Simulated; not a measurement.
## Swapping NH2 for OH on C: the dipole moment

Gas-phase molecules. On one C centre that keeps H, n of the NH2 ligands are replaced by OH. The dipole moment y in D at wB97M-V/def2-TZVPP. Shapes: PBE0-D4/def2-TZVP. Flexible molecules stand in one conformer, not always the lowest. Programs: an electronic-structure code.

| molecule | n | y (D) |
| --- | --- | --- |
| CH7N3 | 0 | 1.64 |
| CH6N2O | 1 | 2.12 |
| CH5NO2 | 2 | ? |
| CH4O3 | 3 | 1.54 |

Question: Fit y = c + s·n to the known rows and predict CH5NO2.

Answer: 
1. Means of the 3 rows: n = 1.33333, y = 1.767.
2. Σ(Δn)² = 4.6667, Σ(Δn·Δy) = -0.32667, so the slope is -0.32667/4.6667 = -0.07.
3. Intercept: 1.767 − (-0.07) × 1.33333 = 1.860. The largest residual of the fit is 0.33.
4. CH5NO2: 1.860 + (-0.07) × 2 = 1.72 D.

The run gave 1.16 D, so the prediction is off by +0.56 D, more than the largest residual. The steps per swap are uneven (+0.48, -0.96, +0.38), so a line is a poor model. Dipoles add as vectors. Other levels give for CH5NO2: PBE-D4/def2-TZVPP 1.10; r2SCAN-D4/def2-TZVPP 1.12; B3LYP-D4/def2-TZVPP 1.16 D. The series isn't monotonic at this level.

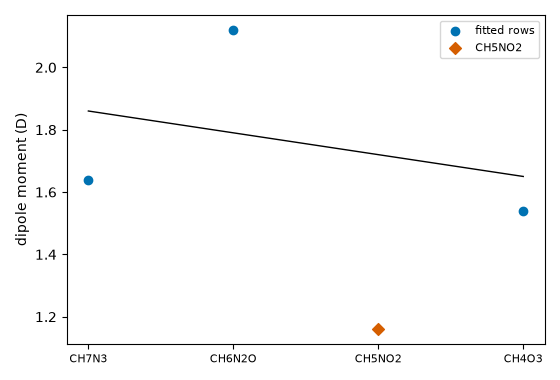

The fitted line, with the withheld member.

Time and hardware: 16 timed runs behind this (inputs of 8 to 11 atoms) took 1.8 to 9.5 s of wall time each (median 3.3 s), on 2 threads of various AMD EPYC and Arm Neoverse processors. The hosts were shared, so the times are rough. The program was a development build.
